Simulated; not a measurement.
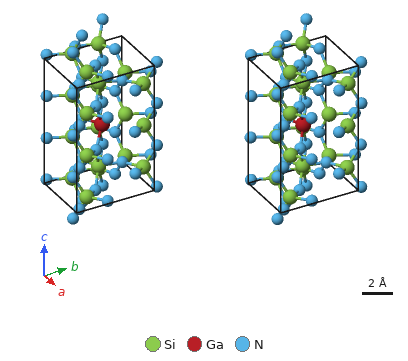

Two geometries of a defect cell of composition Si₁₇GaN₂₃, drawn at one scale. One is the start of a relaxation, the other its converged end. Style: ball-and-stick. Shown: the cell of the calculation (origin shifted), slightly off an axis.

Method: DFT, PBEsol, PAW, plane waves. (plane-wave cutoff 420 eV; k-point mesh 1 × 1 × 1; mesh shifted by (0.25, 0.25, 0.25); collinear spin; atoms relaxed in a fixed cell; force threshold 0.03 eV/Å; at most 80 steps)

**Which of the two is the end point?**

The left one is the relaxed one. Over 7 accepted moves (8 points after the start) the energy falls by 1.929 eV per cell of the calculation. Largest force component: 5.2 eV/Å at the start, 0.017 eV/Å at the end. 1 step only repeated the SCF at the same geometry. The largest move is that of the Ga atom, 0.19 Å roughly along [1 2 0]. Largest moves by element: Ga 0.19 Å, N 0.17 Å, Si 0.06 Å. The cell doesn't change. Among the contacts that change: Ga–N 1.701 → 1.880 Å, Ga–N 1.777 → 1.901 Å, N–Si 1.815 → 1.702 Å, N–Si 1.639 → 1.735 Å. Bond angles that change, for instance: Si–N–Ga 117.9° → 109.8°, Si–N–Si 119.3° → 126.8°, N–Si–N 104.8° → 111.8°. The program noted that the starting moments weren't kept. The run may lie on a higher electronic state than the lowest, so the end point isn't shown to be the ground-state structure.

Limits of the set-up: the periodic images lie only 7.6 Å apart, so the values are limited by the cell's size.

Timing: the run behind this (41 atoms in its input, 3 SCF iterations) needed 36 s on one NVIDIA H100 GPU, with 2 threads of AMD EPYC 7R13. Launch command: `dft run in.yaml --threads 2 --pin off --max-ram 19000MiB --runs-dir r --events-out ev --progress --plain --backend cuda --devices 0, --max-vram 18GiB`. The host was shared, so the time is rough. The program was a development build.
